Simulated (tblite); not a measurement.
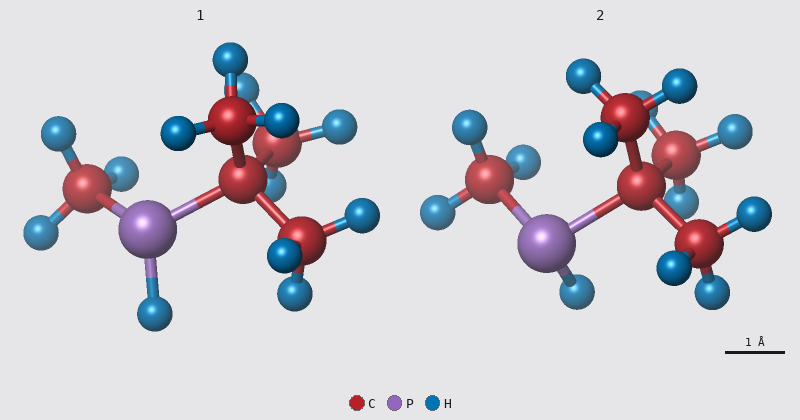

Two geometries of C5H13P, drawn at one scale. One is the start of a relaxation, the other its converged end. A ball-and-stick model, seen at a tilt.

The calculation used GFN2-xTB geometry optimisation, gas phase in tblite 0.8.0. 

### Which geometry has the lower energy?

Structure 2 is the relaxed one. The energy falls by 131.6 kJ/mol in 117 geometry steps. The atom that moves furthest after the best rigid fit is an H atom (1.09 Å). By element the largest moves are H 1.09 Å, C 0.30 Å, P 0.24 Å. Some distances before and after: C–P 1.841 → 1.892 Å, H–P 1.436 → 1.404 Å, C–H 1.117 → 1.089 Å, C–C 1.499 → 1.527 Å. Among the angles between lasting bonds that change: C–P–H 113.0° → 94.4°, C–P–H 113.1° → 95.0°, C–P–C 113.9° → 102.5°. Among other motions, groups turn about C–C by about 40°. Cost: 1.1 s on 1 thread of Arm Neoverse N1, on a shared host.
